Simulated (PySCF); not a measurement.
**Run report: Tc, atomic calculation**

- system: Tc, configuration 1s2 2s2 2p6 3s2 3p6 3d10 4s2 4p6 4d7, multiplicity 4.
- method: unrestricted PBE, dyall-av2z, non-relativistic, point nucleus (PySCF)

**Results in brief**

- outcome: converged
- total energy: −4206.3798 hartree
- kinetic energy: 4204.4391 hartree
- ⟨S²⟩: 3.757
- ⟨L²⟩: 12.03
- SCF iterations: 9
- hardware: 1 CPU thread, shared host
- CPU time: 2.8 s (integrals apart)

**Remarks**

The driver held the occupations shell by shell, and empty s levels lie below the filled 4d. The script shown fixes the counts by irreducible representation only, so by itself it can fall to another configuration. Relativity is left out, which matters for an atom this heavy. This is not the ground configuration of the species.

**The input**
```python
from pyscf import gto, scf, dft, mp, cc
import basis_set_exchange as bse
mol = gto.M(atom="Tc 0 0 0", charge=0, spin=3, symmetry="D2h",
            basis=gto.basis.parse(bse.get_basis("dyall-av2z", elements=["Tc"], fmt="nwchem")))
mf = dft.UKS(mol, xc="PBE")
mf.irrep_nelec = {'Ag': (8, 7), 'B1g': (2, 2), 'B2g': (2, 1), 'B3g': (2, 1), 'B1u': (3, 3), 'B2u': (3, 3), 'B3u': (3, 3)}
mf.kernel()
```

The script is an equivalent of what the driver set up; the driver started from orbitals of its own, so the log can be shorter than this script's would be, and it computed the properties (radii, ⟨L²⟩, response) afterwards. It held the occupations shell by shell, which the script's counts by irreducible representation don't always enforce.

**Output (extracts)**
```
damping factor = 0
level_shift factor = 0
DIIS = <class 'pyscf.scf.diis.CDIIS'>
diis_start_cycle = 1
diis_space = 10
diis_damp = 0
SCF conv_tol = 1e-09
SCF conv_tol_grad = None
number electrons alpha = 23  beta = 20
XC functionals = PBE
    J. P. Perdew, K. Burke, and M. Ernzerhof.,  Phys. Rev. Lett. 77, 3865 (1996)
    J. P. Perdew, K. Burke, and M. Ernzerhof.,  Phys. Rev. Lett. 78, 1396 (1997)
    J. P. Perdew, K. Burke, and M. Ernzerhof.,  Phys. Rev. Lett. 77, 3865 (1996)
    J. P. Perdew, K. Burke, and M. Ernzerhof.,  Phys. Rev. Lett. 78, 1396 (1997)
cycle= 1 E= -4206.37476648891  delta_E= -0.025  |g|= 0.101  |ddm|= 0.197
cycle= 2 E= -4206.35697528197  delta_E= 0.0178  |g|= 0.269  |ddm|= 0.21
cycle= 3 E= -4206.37917501115  delta_E= -0.0222  |g|= 0.0353  |ddm|= 0.114
cycle= 4 E= -4206.37980444847  delta_E= -0.000629  |g|= 0.00515  |ddm|= 0.028
cycle= 5 E= -4206.37981369046  delta_E= -9.24e-06  |g|= 0.000657  |ddm|= 0.00265
cycle= 6 E= -4206.37981394323  delta_E= -2.53e-07  |g|= 6.3e-05  |ddm|= 0.000997
cycle= 7 E= -4206.37981396733  delta_E= -2.41e-08  |g|= 6.48e-05  |ddm|= 0.00132
cycle= 8 E= -4206.3798139376  delta_E= 2.97e-08  |g|= 1.02e-05  |ddm|= 0.000973
cycle= 9 E= -4206.37981393723  delta_E= 3.71e-10  |g|= 7.06e-06  |ddm|= 8.28e-05
converged SCF energy = -4206.37981393723  <S^2> = 3.7568141  2S+1 = 4.0034056
```

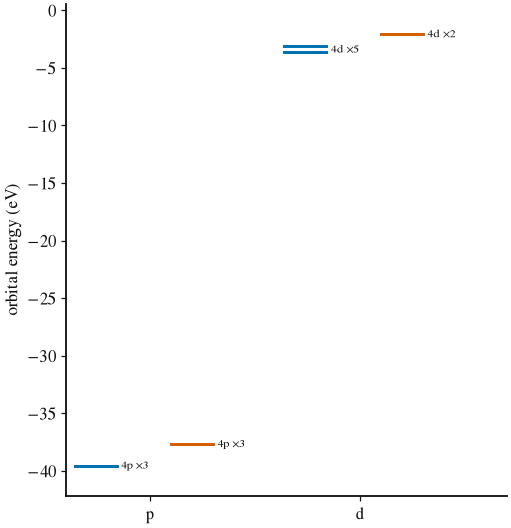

*Orbital energies of the mean field, from the top down to −39.5 eV, by angular momentum, α spin at the left of each column and β at the right; ×n counts the orbitals under one label. Empty levels that the record names by l alone aren't drawn.*

The highest filled orbital is 4d β at −2.09 eV, the lowest empty one s α at −3.31 eV.
